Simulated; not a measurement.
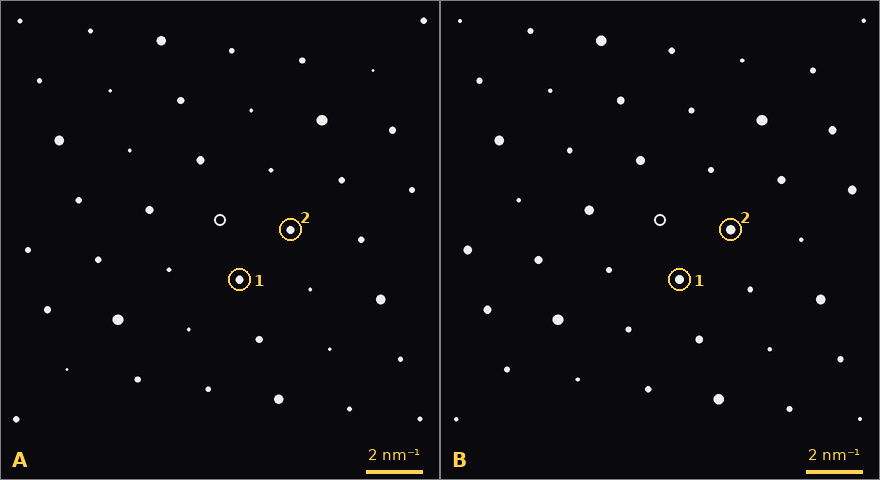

Kinematic electron diffraction patterns (300 kV, B = 0.5 Å², same scale) along [111] of the run's own cell, for the start and the end of one relaxation of CaTl2Bi2 with the program, DFT, PAW plane waves, r2scan. k mesh 6×6×4. The start is a generated model structure, and the relaxation ends in the nearest stationary point of its symmetry, not necessarily the ground state. Spot 1 is -1 1 0 and spot 2 is -1 0 1 in both.

Start structure:

```yaml
crystal:
  lattice:
    - [5.12978, 0.00000, 0.00000]
    - [-2.56489, 4.44252, 0.00000]
    - [0.00000, 0.00000, 8.30913]
  atoms:
    - { symbol: Ca, position: [0.00000, 0.00000, 0.00000] }
    - { symbol: Tl, position: [0.33330, 0.66670, 0.63010] }
    - { symbol: Tl, position: [0.66670, 0.33330, 0.36990] }
    - { symbol: Bi, position: [0.33330, 0.66670, 0.24130] }
    - { symbol: Bi, position: [0.66670, 0.33330, 0.75870] }
```

**Which pattern belongs to the start structure, and which to the relaxed one?**

B is the start: its cell gives d(1) = 4.443 Å, d(2) = 3.918 Å and an angle of 63.8°. The spot positions hardly differ, so the intensities decide: those computed from the start structure match B, and A is the relaxed structure.

**Name reflections whose intensity changes strongly on relaxation.**

2 0 -2 goes from 1.3 to 14 % of the strongest spot; 1 -3 2 goes from 1 to 9.2 % of the strongest spot; 1 1 -2 goes from 31 to 12 % of the strongest spot.

**Summarise the relaxation behind the change.**

The cell was held fixed; with the mean shift removed, the atoms moved by up to 0.36 Å relative to the cell; the space group stayed P-3m1 (No. 164); the free energy fell by 45 meV an atom.

Run time: the run behind this (5 atoms in its input) took 2.4 min of wall time on 2 threads of Arm Neoverse N1, with a peak memory of 1.1 GiB. Launch command: `dft run input.yaml --threads 2 --pin off --max-ram 2560MiB --backend cpu --events-out ev --progress --plain --runs-dir out`. The host was shared with other jobs. The program was a development build.
